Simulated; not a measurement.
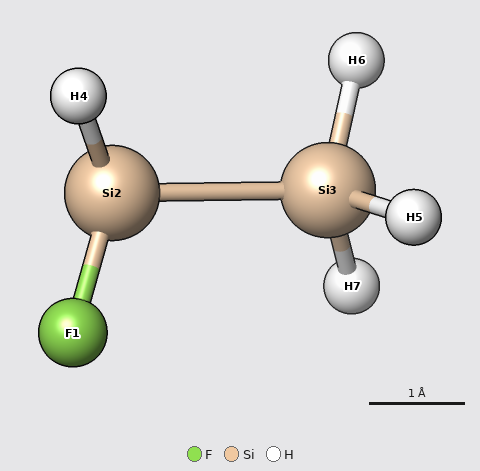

**Figure 1.** The structure as given in the input (ball-and-stick view, seen at a tilt; atoms are numbered from 1 in the order of the input). Bond lengths as drawn: F–Si 1.64 Å, H–Si 1.49 to 1.50 Å and Si–Si 2.35 Å.

## Single-point calculation, with input and output: Si2H4F

Si2H4F, multiplicity 2, computed with PBE/def2-SVP, UKS.

The geometry was optimised with r2SCAN/def2-SVP.

Input:
```yaml
crystal:
  periodic: [false, false, false]
  atoms:
    - symbol: F
      position_ang: [-1.365799, 1.835109, 0.154874]
    - symbol: Si
      position_ang: [-0.402279, 0.806237, -0.680542]
    - symbol: Si
      position_ang: [0.541088, -0.780305, 0.766204]
    - symbol: H
      position_ang: [0.621841, 1.634963, -1.398579]
    - symbol: H
      position_ang: [1.373808, -0.158942, 1.843845]
    - symbol: H
      position_ang: [1.402651, -1.677312, -0.063674]
    - symbol: H
      position_ang: [-0.545008, -1.586750, 1.397871]
basis:
  gaussian: {orbitals: def2-SVP}
magnetization: {spin_polarized: true, initial_magnetization: 1}
hamiltonian: {xc: {name: PBE}}
```

Launched with:
```bash
dft run in.yaml --threads 1 --pin off --max-ram 3480MiB --events-out events.jsonl --progress --plain --runs-dir runs
```

Output:
```
Functional definition: PBE
  name "PBE"
  parameter kappa = 0.804
  parameter beta = 0.06672455060314922
  exchange = pbe_x(kappa = kappa, mu = beta*pi^2/3)
  correlation = pbe_c(beta = beta)
772 factors; their error is unknown
mean field evaluation 1: about -18516.9748 eV, gradient 2.2e1 eV
mean field evaluation 2: about -18509.9107 eV, gradient 5.2e1 eV
mean field evaluation 4: about -18518.9264 eV, gradient 1.7e0 eV
mean field evaluation 8: about -18518.8774 eV, gradient 3.7e-2 eV
mean field -18518.87744799 eV, -680.5561936677 hartree, gradient 6.8e-5 eV, S^2 0.751973; 0 other end points of the search recorded, 0 dependent functions left out
reference -18518.87748097 eV, -680.5561948796 hartree; 21, 20 occupied and 49, 50 virtual orbitals, 772 factors
Total energy: -18518.87748097 eV, -680.5561948796 hartree
```

Summary:

```tsv
quantity	value
outcome	converged
total energy	−680.556195 hartree
basis functions	70
⟨S²⟩	0.752
SCF solution under orbital rotations	stable
hardware	1 thread of Arm Neoverse V2, 24 GiB of memory available, shared host
wall time	2 s
peak memory	0.11 GiB
```
